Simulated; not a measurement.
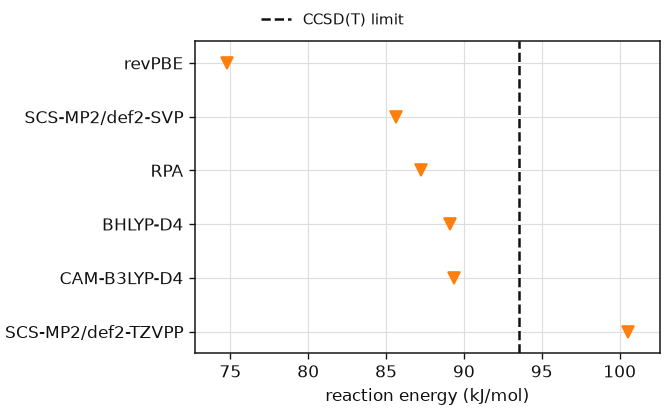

Electronic reaction energy of AlBH₃O₂F (B[O][Al]([OH])[F]) + CH₄OZn (O[CH2][ZnH]) → ZnAlH₂OF ([OH][Al]([F])[ZnH]) + CH₅BO₂ (BOCO) (SMILES in brackets) at several levels (functionals in def2-TZVPP unless a basis is named), isolated molecules at PBE0-D4 triple-zeta geometries, minima by their frequencies, no zero-point or thermal terms. The line is frozen-core CCSD(T) at the basis limit (MP2 extrapolated from triple and quadruple zeta, plus CCSD(T) less MP2 in a smaller set). Choice of cores on heavy atoms: Zn/Cu 3s3p. RPA holds a correlation term that converges slowly with the basis, so part of the distance to the limit is basis error. No dispersion term is added to revPBE. The distance of SCS-MP2/def2-SVP and SCS-MP2/def2-TZVPP to the limit includes basis error.

Which level comes closest to the line (CCSD(T) limit), and which misses most?

Answer. Closest CAM-B3LYP-D4 (89.4 kJ/mol), against 93.5 kJ/mol; farthest revPBE (74.8 kJ/mol).

Give the values.

Answer.
| level | kJ/mol | less CCSD(T) limit |
| --- | --- | --- |
| revPBE | 74.8 | −18.7 |
| SCS-MP2/def2-SVP | 85.6 | −7.9 |
| RPA | 87.2 | −6.3 |
| BHLYP-D4 | 89.1 | −4.4 |
| CAM-B3LYP-D4 | 89.4 | −4.2 |
| SCS-MP2/def2-TZVPP | 100.5 | 7.0 |
| CCSD(T) limit | 93.5 | 0.0 |

Caveats: no scalar relativity up to krypton; one conformer of each flexible molecule.
